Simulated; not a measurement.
# Layer-resolved density of states of W(111)

The density of states of W(111), projected onto the atoms of each layer (LDA, 12 × 12 k-points in the plane). Symbols along the top name the layers, the dashed line is the Fermi level. The brightest or darkest 1 % of values share one colour.

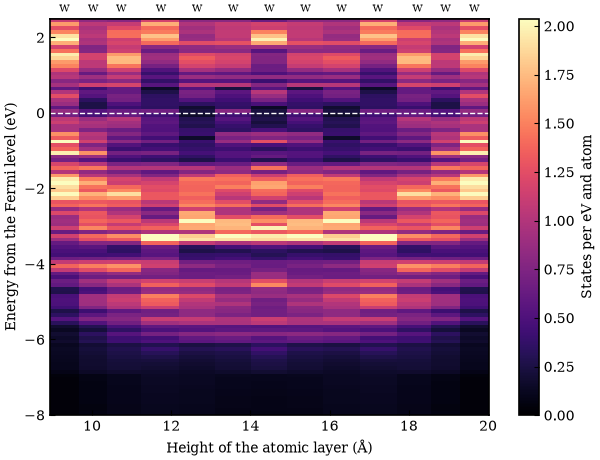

Within 1 eV of the Fermi level the lowest layer holds 1.07 states per eV and atom, the topmost 1.07 and the middle one 0.56. Of the filled states down to −8 eV, those at the surface spread less (root-mean-square width 1.57 eV) than those in the middle (1.72 eV), as atoms with fewer neighbours have narrower bands. Only some of the empty bands were computed, so the map stops below the last of them and may lack states near its top. Spin–orbit coupling is left out.

Cost of the run (SCF, bands and DOS, LDA, W, 13 atoms, k-mesh 12×12×1, cutoff 420 eV): 4.4 min of wall time on 4 threads of Arm Neoverse V1, shared host.
